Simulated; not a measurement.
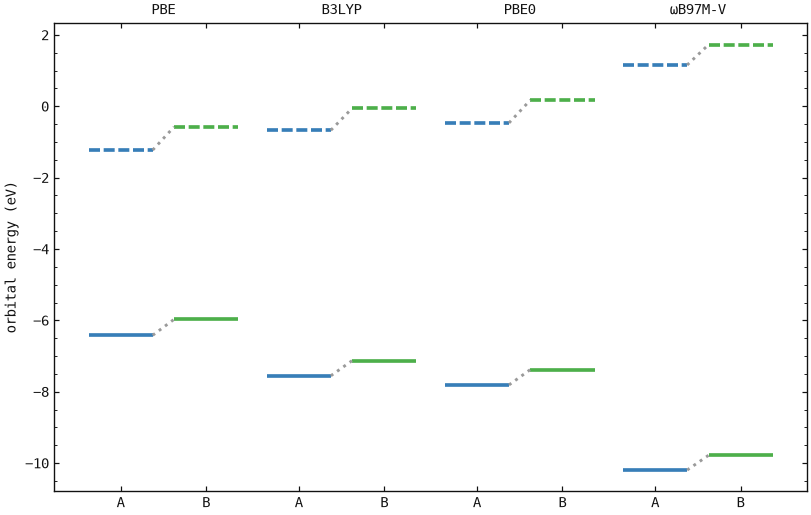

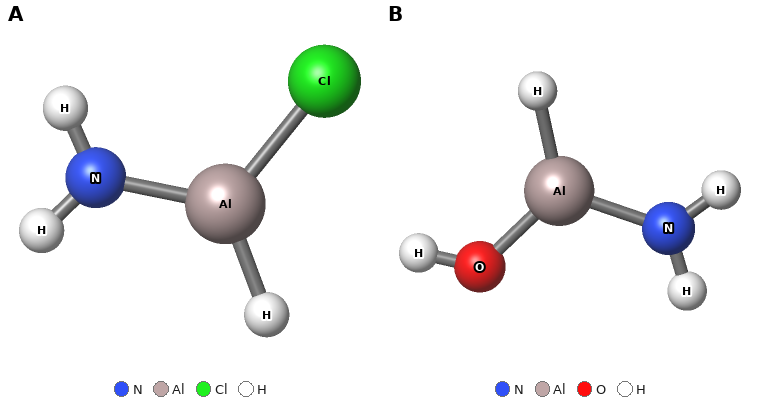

One change: A, AlNH₃Cl (SMILES [NH2][AlH][Cl]), becomes B, AlNH₄O (SMILES [NH2][AlH][OH]). Cl on Al is replaced by OH. HOMO (solid) and LUMO (dashed) computed in def2-TZVPP at PBE0-D4/def2-TZVP geometries, both minima by their frequencies, gas phase. Empty levels above zero depend strongly on the basis.

**What does the change do to HOMO and LUMO?**

PBE: the HOMO rises by 0.45 eV, the LUMO rises by 0.65 eV, and the separation goes from 5.19 to 5.39 eV. B3LYP: the HOMO rises by 0.43 eV, the LUMO rises by 0.62 eV, and the separation goes from 6.88 to 7.07 eV. PBE0: the HOMO rises by 0.43 eV, the LUMO rises by 0.64 eV, and the separation goes from 7.34 to 7.55 eV. ωB97M-V: the HOMO rises by 0.41 eV, the LUMO rises by 0.57 eV, and the separation goes from 11.35 to 11.51 eV.

**Do the functionals agree on the effect?**

They agree on the direction for both levels; the HOMO shift lies between 0.41 and 0.45 eV and the LUMO shift between 0.57 and 0.65 eV, while the separations themselves differ by up to 6.2 eV between functionals.
